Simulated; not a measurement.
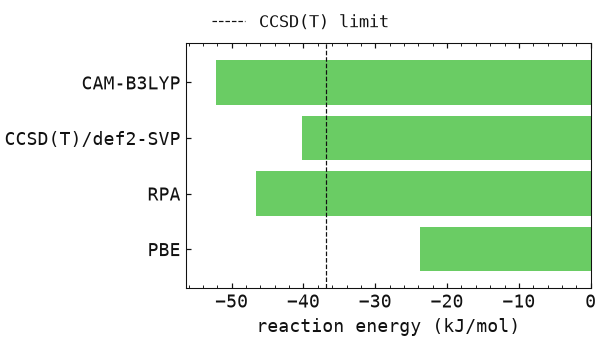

Electronic reaction energy of CH₈Si₂Te (C[SiH2][Te][SiH3]) + Si₂H₅OF (O[SiH](F)[SiH3]) → Si₃H₇OF (F[SiH]([SiH3])O[SiH3]) + CH₆SiTe (C[SiH2][TeH]) (SMILES in brackets) at several levels (functionals in def2-TZVPP unless a basis is named), isolated molecules at PBE0-D4 triple-zeta geometries, minima by their frequencies, no zero-point or thermal terms. The line is frozen-core CCSD(T) at the basis limit (MP2 extrapolated from triple and quadruple zeta, plus CCSD(T) less MP2 in a smaller set). RPA holds a correlation term that converges slowly with the basis, so part of the distance to the limit is basis error. The distance of CCSD(T)/def2-SVP to the limit includes basis error. Core potentials past Kr. The limit lies 5.0 kJ/mol from CCSD(T)/def2-TZVPP, so the line itself is uncertain by a part of that.

> What do zero-point energy and temperature add?

Zero-point change −7.1 kJ/mol; at 298.15 K and 1 bar the CCSD(T) limit plus thermal terms gives an enthalpy of reaction of −44.0 and a free energy of −45.1 kJ/mol (harmonic PBE0-D4 modes, ideal gas).

> What range do the values span, the line included?

From −52.2 kJ/mol (CAM-B3LYP) to −23.8 kJ/mol (PBE).

Note: outer-core shells are correlated without core-valence functions, which makes the correlated values less sure; spin-orbit coupling is left out, and with Te it can shift these values; one conformer of each flexible molecule.
